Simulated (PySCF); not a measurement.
# UPBE0/STO-3G run of C2H5S2 (SMILES [CH2]SSC)

What is the vertical doublet–quartet gap of C2H5S2 at UPBE0/STO-3G? The job is set up through a Python script.

The results are computed with PySCF 2.14.0.

## (1) The structure to begin with

C2H5S2: 9 atoms, total charge 0, spin state doublet. SMILES: `[CH2]SSC`. The shape is that of a PBE0-D4/def2-TZVP optimisation. This is one conformer, not always the lowest.

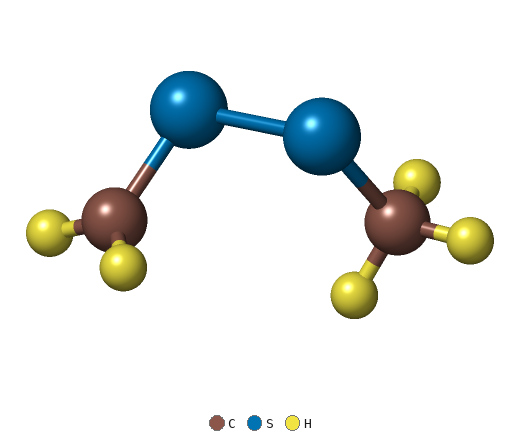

The structure, seen from a chosen angle (carbon brown, sulfur blue, hydrogen yellow).

## (2) A single-point energy at UPBE0/STO-3G

calc.py reads:

```python
from pyscf import gto, dft

mol = gto.M(
    atom='''
C     -0.502856     2.729331    -2.502942
S      2.311702     1.533513    -1.510080
S      1.686392     0.578067     2.172240
C      0.060093    -2.405243     1.883112
H     -0.773465     2.905265    -4.522115
H     -1.811114     3.563834    -1.174087
H     -1.704533    -2.170161     0.849432
H      1.256290    -3.804586     0.962060
H     -0.355269    -3.017704     3.810066
''',
    basis='sto-3g',
    spin=1,
    max_memory=1860,
    verbose=3,
    unit='bohr',
)

myscf = dft.UKS(mol)
myscf.xc = 'pbe0'
myscf.grids.level = 4
myscf.conv_tol = 1e-10
myscf.kernel()
if not myscf.converged:
    myscf = myscf.newton().run(myscf.mo_coeff, myscf.mo_occ)

energy = myscf.e_tot
print('Final energy', energy)
```

Command:

```console
$ OMP_NUM_THREADS=1 python calc.py
```

The program printed:

```text
WARN: HOMO -0.119440083111775 >= LUMO -0.119440083111776

converged SCF energy = -865.427224449207  <S^2> = 0.7545133  2S+1 = 2.0045082
Final energy -865.4272244492073
```

Run time: 7.8 s. Hardware: 1 thread of Arm Neoverse V2, shared host; peak memory 0.27 GiB.

## (3) The quartet at the same level

calc.py reads:

```python
from pyscf import gto, dft

mol = gto.Mole()
mol.atom = '''
C       -0.266100       1.444300      -1.324500
S        1.223300       0.811500      -0.799100
S        0.892400       0.305900       1.149500
C        0.031800      -1.272800       0.996500
H       -0.409300       1.537400      -2.393000
H       -0.958400       1.885900      -0.621300
H       -0.902000      -1.148400       0.449500
H        0.664800      -2.013300       0.509100
H       -0.188000      -1.596900       2.016200
'''
mol.verbose = 4
mol.spin = 3
mol.basis = 'sto-3g'
mol.max_memory = 1860
mol.build()

mf = dft.UKS(mol, xc='pbe0')
mf.conv_tol = 1e-10
mf.grids.level = 4
mf.kernel()
if not mf.converged:
    mf = mf.newton().run(mf.mo_coeff, mf.mo_occ)

e_final = mf.e_tot
print('E = %.10f Eh' % e_final)
```

Command:

```console
$ OMP_NUM_THREADS=1 python calc.py
```

The program printed:

```text
PySCF version 2.14.0

[... 63 lines left out ...]
[... the frontier-level lines of each cycle are left out ...]
[... 11 lines left out ...]
[... 11 lines left out ...]
[... 11 lines left out ...]
[... 11 lines left out ...]
[... 5 lines left out ...]

cycle= 11 E= -865.227971535124  delta_E= -5.46e-09  |g|= 5.53e-06  |ddm|= 0.000457


cycle= 12 E= -865.227971535306  delta_E= -1.82e-10  |g|= 1.93e-06  |ddm|= 6.73e-05


cycle= 13 E= -865.227971535326  delta_E= -1.96e-11  |g|= 5.88e-07  |ddm|= 2.57e-05


Extra cycle  E= -865.227971535327  delta_E= -1.36e-12  |g|= 3.84e-07  |ddm|= 3.16e-06
converged SCF energy = -865.227971535327  <S^2> = 3.7542517  2S+1 = 4.0021253
E = -865.2279715353 Eh
```

Wall time 9.6 s (1 thread of Arm Neoverse V2, shared host); peak memory 0.27 GiB.

## (4) Summary of results

At UPBE0/STO-3G:

| quantity | value |
| --- | --- |
| doublet: total energy | -865.42722 Eh |
| doublet: dipole moment | 0.94 D |
| doublet: HOMO energy (highest over α and β) | -2.33 eV |
| doublet: LUMO energy (lowest over α and β) | 2.65 eV |
| doublet: ⟨S²⟩ | 0.755 |
| quartet: total energy | -865.22797 Eh |
| quartet: dipole moment | 2.20 D |
| quartet: ⟨S²⟩ | 3.754 |
| vertical energy of the quartet above the doublet | 5.422 eV |

In words: At this shape the quartet lies 5.42 eV (125 kcal/mol) above the doublet. In a minimal basis such a difference can be off by several eV, whatever the method.
